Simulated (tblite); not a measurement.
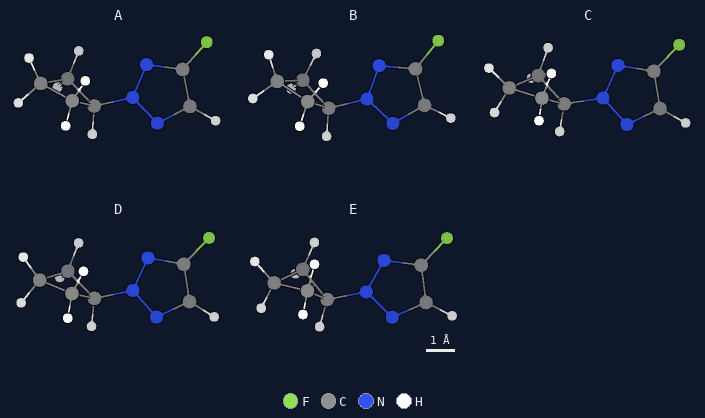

5 geometries from one relaxation of C6H8FN3, in shuffled order. The picture is a ball-and-stick view, seen face on.

Computed with tblite, GFN2-xTB geometry optimisation, gas phase. 

> Put them in the order of the run, from the start to the converged end.

E, C, D, A, B. They are steps 0, 7, 21, 33, 50, at +1.074 eV, +0.148 eV, +0.059 eV, +0.022 eV relative to the last. The energy falls by 1.074 eV in 50 geometry steps. The atom that moves furthest after the best rigid fit is an H atom (0.72 Å). By element the largest moves are H 0.72 Å, F 0.39 Å, C 0.31 Å, N 0.19 Å. Some distances before and after: C–N 1.363 → 1.323 Å, C–F 1.356 → 1.325 Å, C–C 1.510 → 1.540 Å, N–N 1.335 → 1.308 Å. Among the angles between lasting bonds that change: N–N–N 106.1° → 115.1°, H–C–H 117.4° → 109.7°, C–N–N 129.8° → 122.4°. Groups turn about C–C by about 25°.
